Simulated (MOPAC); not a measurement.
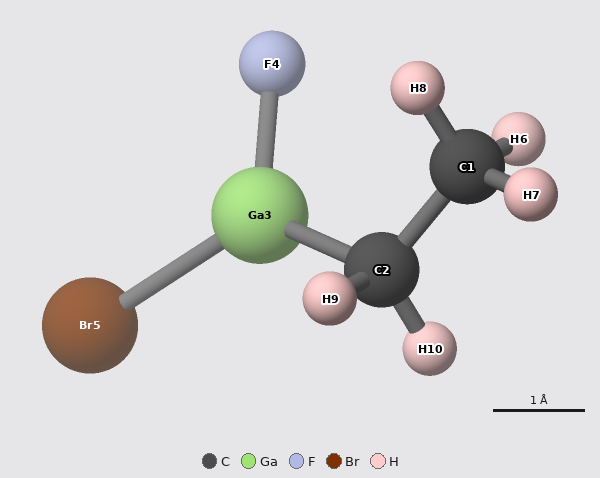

Figure 1. The input geometry (ball-and-stick view, seen at a tilt; atoms are numbered from 1 in the order of the input). Sticks mark near contacts. Bond lengths as drawn: Br–Ga 2.54 Å, C–C 1.52 Å, C–Ga 2.07 Å, C–H 1.09 Å and F–Ga 1.77 Å.

**Run report: C2H5BrFGa, excited-state calculation (part 1 of 2)**

C2H5BrFGa, computed with PM6-D3, closed shell, dispersion D3, COSMO solvent toluene (MOPAC 23.2.5).

A bond length was changed on purpose from its optimised value.

The input (calc.mop)
```
PM6-D3 1SCF C.I.=(6,4) CISD MECI EPS=2.37 AUX(PRECISION=6) T=10M THREADS=1
C2H5BrFGa, PM6-D3
C[CH2][Ga]([F])[Br]
C      0.329850    -1.354163     0.783032
C      0.439400     0.155727     0.645802
Ga    -0.563910     0.779817    -1.050218
F     -1.305660    -0.488613    -2.035578
Br    -0.962510     3.079220    -2.042770
H     -0.711730    -1.663203     0.877222
H      0.869990    -1.689053     1.668702
H      0.752000    -1.857223    -0.087708
H      1.478770     0.482017     0.552132
H     -0.000590     0.677057     1.500222
```

Machine: 1 thread of Arm Neoverse N1, 54 GiB of memory available, shared host.

Launch command:
```bash
mopac calc.mop
```

The program's output
```
MOPAC v23.2.5
PM6-D3 CALCULATION RESULTS

 *  PM6-D3     - CORRECT DISPERSION USING D3 METHOD
 *  CISD       - C.I. USES 1 AND 2 ELECTRON EXCITATIONS
 *  C.I.=(N,M) - 4 DOUBLY FILLED LEVELS USED IN A C.I. INVOLVING 6 M.O.'S
 *  EPS=2.37   - USE COSMO IMPLICIT SOLVATION MODEL
 *  1SCF       - DO 1 SCF AND THEN STOP
 *  THREADS=1  - MULTI-THREADING NOT USED
 *  AUX        - OUTPUT AUXILIARY INFORMATION
 *  MECI       - M.E.C.I. WORKING TO BE PRINTED
PM6-D3 1SCF C.I.=(6,4) CISD MECI EPS=2.37 AUX(PRECISION=6) T=10M THREADS=1
 C2H5BrFGa, PM6-D3
 C[CH2][Ga]([F])[Br]
   ATOM   CHEMICAL          X               Y               Z
  NUMBER   SYMBOL      (ANGSTROMS)     (ANGSTROMS)     (ANGSTROMS)

     1       C          0.32985000  *  -1.35416300  *   0.78303200  *
     2       C          0.43940000  *   0.15572700  *   0.64580200  *
     3      Ga         -0.56391000  *   0.77981700  *  -1.05021800  *
     4       F         -1.30566000  *  -0.48861300  *  -2.03557800  *
     5      Br         -0.96251000  *   3.07922000  *  -2.04277000  *
     6       H         -0.71173000  *  -1.66320300  *   0.87722200  *
     7       H          0.86999000  *  -1.68905300  *   1.66870200  *
     8       H          0.75200000  *  -1.85722300  *  -0.08770800  *
     9       H          1.47877000  *   0.48201700  *   0.55213200  *
    10       H         -0.00059000  *   0.67705700  *   1.50022200  *

          CARTESIAN COORDINATES

    NO.       ATOM           X           Y           Z

     1         C          0.3299     -1.3542      0.7830
     2         C          0.4394      0.1557      0.6458
     3        Ga         -0.5639      0.7798     -1.0502
     4         F         -1.3057     -0.4886     -2.0356
     5        Br         -0.9625      3.0792     -2.0428
     6         H         -0.7117     -1.6632      0.8772
     7         H          0.8700     -1.6891      1.6687
     8         H          0.7520     -1.8572     -0.0877
     9         H          1.4788      0.4820      0.5521
    10         H         -0.0006      0.6771      1.5002

           Empirical Formula: C2 H5 Ga F Br  =    10 atoms

      MOLECULAR POINT GROUP   :   Cs

      RHF CALCULATION, NO. OF DOUBLY OCCUPIED LEVELS = 15

 -------------------------------------------------------------------------------
 PM6-D3 1SCF C.I.=(6,4) CISD MECI EPS=2.37 AUX(PRECISION=6) T=10M THREADS=1
 C2H5BrFGa, PM6-D3
 C[CH2][Ga]([F])[Br]

     1SCF WAS SPECIFIED, SO BFGS WAS NOT USED
     SCF FIELD WAS ACHIEVED

                              PM6-D3 CALCULATION

          FINAL HEAT OF FORMATION =        -94.34266 KCAL/MOL =    -394.72968 KJ/MOL
          VAN DER WAALS AREA      =        146.56 SQUARE ANGSTROMS

          DIELECTRIC ENERGY       =         -0.18301 EV
          COSMO AREA              =        146.56 SQUARE ANGSTROMS
          COSMO VOLUME            =        135.43 CUBIC ANGSTROMS

          IONIZATION POTENTIAL    =         10.877986 EV          STATE:   1 SINGLET A'
          HOMO LUMO ENERGIES (EV) =        -10.878 -2.000
          NO. OF FILLED LEVELS    =         15
          MOLECULAR WEIGHT        =        197.6989         POINT GROUP:  Cs

          MOLECULAR DIMENSIONS (Angstroms)

            Atom       Atom       Distance
            H     7   Br     5     6.31423
            F     4    H    10     3.61629
            H     6    H     9     2.30507

          SCF CALCULATIONS        =          2

          WALL-CLOCK TIME         =      0.039 SECONDS
          COMPUTATION TIME        =      0.039 SECONDS

   ATOM   CHEMICAL          X               Y               Z
  NUMBER   SYMBOL      (ANGSTROMS)     (ANGSTROMS)     (ANGSTROMS)

     1       C          0.32985000  *  -1.35416300  *   0.78303200  *
     2       C          0.43940000  *   0.15572700  *   0.64580200  *
     3      Ga         -0.56391000  *   0.77981700  *  -1.05021800  *
     4       F         -1.30566000  *  -0.48861300  *  -2.03557800  *
     5      Br         -0.96251000  *   3.07922000  *  -2.04277000  *
     6       H         -0.71173000  *  -1.66320300  *   0.87722200  *
     7       H          0.86999000  *  -1.68905300  *   1.66870200  *
     8       H          0.75200000  *  -1.85722300  *  -0.08770800  *
     9       H          1.47877000  *   0.48201700  *   0.55213200  *
    10       H         -0.00059000  *   0.67705700  *   1.50022200  *

                             CARTESIAN COORDINATES

   1    C        0.329850000    -1.354163000     0.783032000
   2    C        0.439400000     0.155727000     0.645802000
   3   Ga       -0.563910000     0.779817000    -1.050218000
   4    F       -1.305660000    -0.488613000    -2.035578000
   5   Br       -0.962510000     3.079220000    -2.042770000
   6    H       -0.711730000    -1.663203000     0.877222000
   7    H        0.869990000    -1.689053000     1.668702000
   8    H        0.752000000    -1.857223000    -0.087708000
   9    H        1.478770000     0.482017000     0.552132000
  10    H       -0.000590000     0.677057000     1.500222000

           Empirical Formula: C2 H5 Ga F Br  =    10 atoms

      MOLECULAR POINT GROUP   :   Cs

                  EIGENVALUES
 -39.51867 -27.86920 -26.90239 -22.24563 -17.66586 -16.03962 -15.63071 -15.20068
 -14.76419 -14.12222 -13.00271 -12.84881 -11.43077 -11.09889 -10.87799  -1.99965
  -0.57409   1.27488   2.12027   3.52071   4.82281   5.27423   5.49696   5.50145
   6.33484 114.43033 114.43803 114.47659 114.77324 114.77516

              NET ATOMIC CHARGES AND DIPOLE CONTRIBUTIONS

  ATOM NO.   TYPE          CHARGE      No. of ELECS.   s-Pop       p-Pop       d-Pop
    1          C          -0.465351        4.4654     1.07991     3.38544
    2          C          -0.177612        4.1776     1.10587     3.07174
    3         Ga           0.431057        2.5689     1.34189     1.22706
    4          F          -0.367366        7.3674     1.96629     5.40108
    5         Br          -0.259925        7.2599     1.99057     5.26724     0.00211
    6          H           0.169742        0.8303     0.83026
    7          H           0.172159        0.8278     0.82784
    8          H           0.169683        0.8303     0.83032
    9          H           0.163811        0.8362     0.83619
   10          H           0.163803        0.8362     0.83620
 DIPOLE           X         Y         Z       TOTAL
 POINT-CHG.     3.141    -1.828     5.305     6.430
 HYBRID        -0.591     0.236    -0.987     1.174
 SUM            2.550    -1.592     4.318     5.262

          ATOMIC ORBITAL ELECTRON POPULATIONS

     Atom    s        px        py        pz      x^2-y^2     xz        z^2       yz        xy
    1  C   1.07991   1.19243   1.00993   1.18309
    2  C   1.10587   1.09113   1.00674   0.97387
    3 Ga   1.34189   0.25716   0.48815   0.48175
    4  F   1.96629   1.87591   1.69628   1.82889
    5 Br   1.99057   1.95023   1.43176   1.88525   0.00085   0.00006   0.00021   0.00077   0.00022
    6  H   0.83026
    7  H   0.82784
    8  H   0.83032
    9  H   0.83619
   10  H   0.83620

          MULTI-ELECTRON CONFIGURATION INTERACTION CALCULATION

          COMPONENT OF SPIN  =  0.0

           NO OF CONFIGURATIONS CONSIDERED = 93

 CONFIGURATIONS CONSIDERED IN C.I.
 M.O. NUMBER :        12  13  14  15  16  17
          ENERGY

              1        1   1   1   1   0   0
         -0.0000       1   1   1   1   0   0

              2        1   1   1   1   0   0
          3.6350       1   1   1   0   1   0

              3        1   1   1   1   0   0
          5.5477       1   1   1   0   0   1

              4        1   1   1   1   0   0
          3.7517       1   1   0   1   1   0

              5        1   1   1   1   0   0
          6.0886       1   1   0   1   0   1

              6        1   1   1   1   0   0
         12.2885       1   1   0   0   1   1

              7        1   1   1   1   0   0
          4.4450       1   0   1   1   1   0

              8        1   1   1   1   0   0
          5.7103       1   0   1   1   0   1

              9        1   1   1   1   0   0
         10.1651       1   0   1   0   1   1

             10        1   1   1   1   0   0
         11.3680       1   0   0   1   1   1

             11        1   1   1   1   0   0
          6.2443       0   1   1   1   1   0

             12        1   1   1   1   0   0
          7.6221       0   1   1   1   0   1

             13        1   1   1   1   0   0
         11.3875       0   1   1   0   1   1

             14        1   1   1   1   0   0
         11.0822       0   1   0   1   1   1

             15        1   1   1   1   0   0
         13.0559       0   0   1   1   1   1

             16        1   1   1   0   1   0
          3.6350       1   1   1   1   0   0

             17        1   1   1   0   1   0
         10.2314       1   1   1   0   1   0

             18        1   1   1   0   1   0
         12.6026       1   1   1   0   0   1

             19        1   1   1   0   1   0
         10.1492       1   1   0   1   1   0

             20        1   1   1   0   1   0
         12.9446       1   1   0   1   0   1

             21        1   1   1   0   1   0
          9.1851       1   0   1   1   1   0

             22        1   1   1   0   1   0
         10.9089       1   0   1   1   0   1

             23        1   1   1   0   1   0
          9.8762       0   1   1   1   1   0

             24        1   1   1   0   1   0
         11.7125       0   1   1   1   0   1

             25        1   1   1   0   0   1
          5.5477       1   1   1   1   0   0

             26        1   1   1   0   0   1
         12.6026       1   1   1   0   1   0

             27        1   1   1   0   0   1
         15.0077       1   1   1   0   0   1

             28        1   1   1   0   0   1
         12.6989       1   1   0   1   1   0

             29        1   1   1   0   0   1
         15.5283       1   1   0   1   0   1

             30        1   1   1   0   0   1
         11.3187       1   0   1   1   1   0

             31        1   1   1   0   0   1
         13.0765       1   0   1   1   0   1

             32        1   1   1   0   0   1
         11.4249       0   1   1   1   1   0

             33        1   1   1   0   0   1
         13.2951       0   1   1   1   0   1

             34        1   1   0   1   1   0
          3.7517       1   1   1   1   0   0

             35        1   1   0   1   1   0
         10.1492       1   1   1   0   1   0

             36        1   1   0   1   1   0
         12.6989       1   1   1   0   0   1

             37        1   1   0   1   1   0
         12.4588       1   1   0   1   1   0

             38        1   1   0   1   1   0
         15.4329       1   1   0   1   0   1

             39        1   1   0   1   1   0
          9.2808       1   0   1   1   1   0

             40        1   1   0   1   1   0
         11.1832       1   0   1   1   0   1

             41        1   1   0   1   1   0
          9.2773       0   1   1   1   1   0

             42        1   1   0   1   1   0
         11.2921       0   1   1   1   0   1

             43        1   1   0   1   0   1
          6.0886       1   1   1   1   0   0

             44        1   1   0   1   0   1
         12.9446       1   1   1   0   1   0

             45        1   1   0   1   0   1
         15.5283       1   1   1   0   0   1

             46        1   1   0   1   0   1
         15.4329       1   1   0   1   1   0

             47        1   1   0   1   0   1
         18.4408       1   1   0   1   0   1

             48        1   1   0   1   0   1
         11.8387       1   0   1   1   1   0

             49        1   1   0   1   0   1
         13.7751       1   0   1   1   0   1
```
